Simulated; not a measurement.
A series of calculations on SnSiNH9

**1. Relaxation**

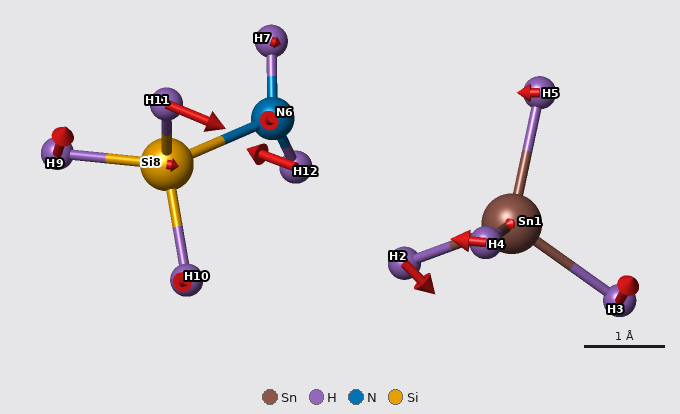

This is a relaxation of SnSiNH₉. The starting structure is drawn; red arrows show the displacements, at their true length. The two geometries are superimposed by the best rigid fit.

A ball-and-stick model, seen from a free direction.

The run was meant to prepare an end point of a later path (reaction) calculation, from a guessed geometry; whether the relaxed structure still is that end point isn't judged here.

All numbers below come from an electronic-structure code, RKS PBE/def2-SVP. Set-up: no spin polarisation; force threshold 0.03 eV/Å; at most 50 steps.

Q: Which element moves most?

A: Hydrogen: up to 0.81 Å, against 0.32 Å for nitrogen.

Q: What happened in the run?

A: After 15 accepted moves (18 points after the start) the energy has fallen by 8.60 kJ/mol. The largest force component goes from 0.63 to 0.028 eV/Å. The line search rejected the trial steps at points 4, 8, 15 of the run, counted from 0. The forces were under the threshold at step 14 (counted from 0), but the run went on from there. The largest moves after the best rigid fit, 0.81 Å, are those of H11 and H12. By element the largest moves are H 0.81 Å, N 0.32 Å, Si 0.16 Å, Sn 0.11 Å. Some distances before and after: N6–H12 1.042 → 1.026 Å, Sn1–H2 1.739 → 1.725 Å, Sn1–H3 1.733 → 1.739 Å. Bond angles that change, for instance: H2–Sn1–H5 108.8° → 111.1°. The run took 28 s on 2 threads of AMD EPYC 7R43 64-Core Processor (Zen 3) (shared host), peak memory 0.16 GiB.

**2. Relaxation**

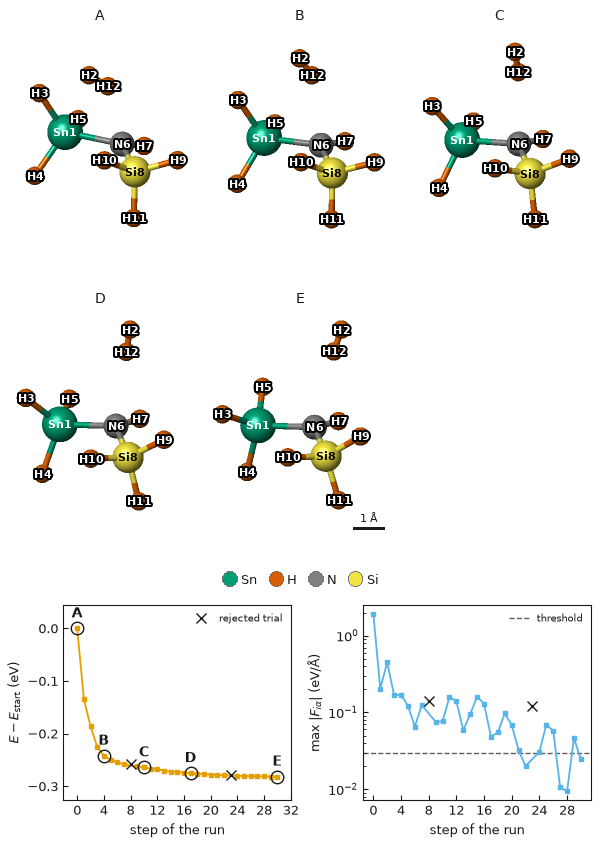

Frames of a relaxation of SnSiNH₉, marked on the history of the run. Style: ball-and-stick. Shown from a free direction.

The run was meant to prepare an end point of a later path (reaction) calculation, from a guessed geometry; whether the relaxed structure still is that end point isn't judged here.

Computed with RKS PBE/def2-SVP. Settings: no spin polarisation; force threshold 0.03 eV/Å; at most 50 steps.

What happens along the run?

H2 moves most after the best rigid fit: 1.97 Å. Largest moves by element: H 1.97 Å, Sn 0.40 Å, Si 0.30 Å, N 0.27 Å. Some distances before and after: H2–H12 0.723 → 0.771 Å, Sn1–N6 2.093 → 2.075 Å, Sn1–H3 1.720 → 1.725 Å. Bond angles that change, for instance: H3–Sn1–N6 111.9° → 105.9°, Sn1–N6–Si8 130.7° → 125.8°, Sn1–N6–H7 109.1° → 112.5°. Among other motions, groups turn about Sn1–N6 by about 25°. The energy falls by 0.282 eV in 28 accepted moves (30 points after the start). Largest force component: 1.9 eV/Å at the start, 0.025 eV/Å at the end. The line search rejected the trial steps at points 8, 23 of the run, counted from 0. The forces were under the threshold at step 22 (counted from 0), but the run went on from there. The run took 43 s on 2 threads of AMD EPYC 7R43 64-Core Processor (Zen 3) (shared host), peak memory 0.16 GiB. From step 0 to 4: H2 moves most (0.77 Å), energy −0.242 eV. From step 4 to 10: H2 moves most (0.51 Å), energy −0.022 eV. From step 10 to 17: H2 moves most (0.56 Å), energy −0.011 eV. From step 17 to 30: H3 moves most (0.61 Å), energy −0.007 eV.

**3. Path**

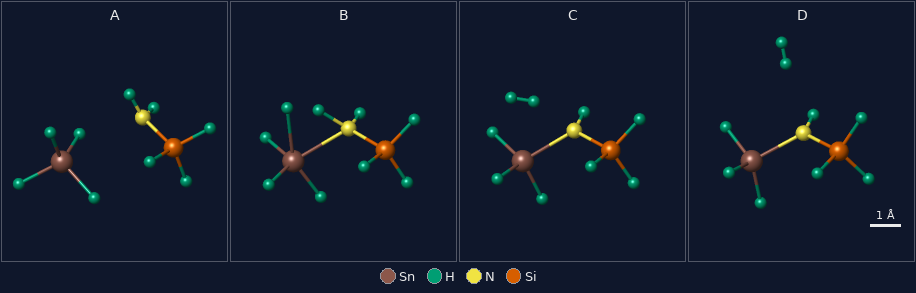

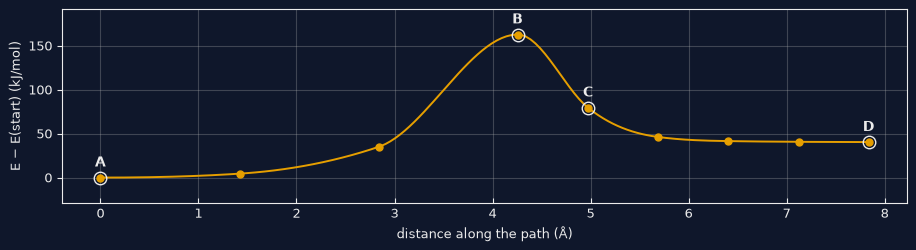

A search for the minimum-energy path of SnSiNH$_{9}$, made up at the start of SnH4 and SiNH5 by the nudged elastic band. Images are numbered from 0 (start) to 8 (end). Frames A to D are images 0, 3, 4, 8. Style: ball-and-stick. Shown at a tilt.

These are results of RKS PBE/def2-SVP, not measurements. Set-up: 7 movable images; climbing image; force threshold 0.03 eV/Å; iteration limit 60; starting path through a guess of the saddle point.

> What happens along the path, and what is the barrier?

Breaking: H–N (1.03 → 2.65 Å), H–Sn (1.73 → 4.53 Å). Forming: H–H (3.01 → 0.77 Å), N–Sn (3.31 → 2.07 Å). The energy climbs by 162.8 kJ/mol to image 3 and then falls by 122.4 kJ/mol, so the end point sits at +40.4 kJ/mol. The band converged in 38 iterations, with a climbing image at the top.

Limits of the set-up: the start holds two separate molecules, 3.0 Å apart at their closest, whose relative position is a soft coordinate and is computed without a dispersion correction.

The run took 5.7 min on 2 threads of AMD EPYC 7R43 64-Core Processor (Zen 3), on a shared host, peak memory 0.16 GiB.
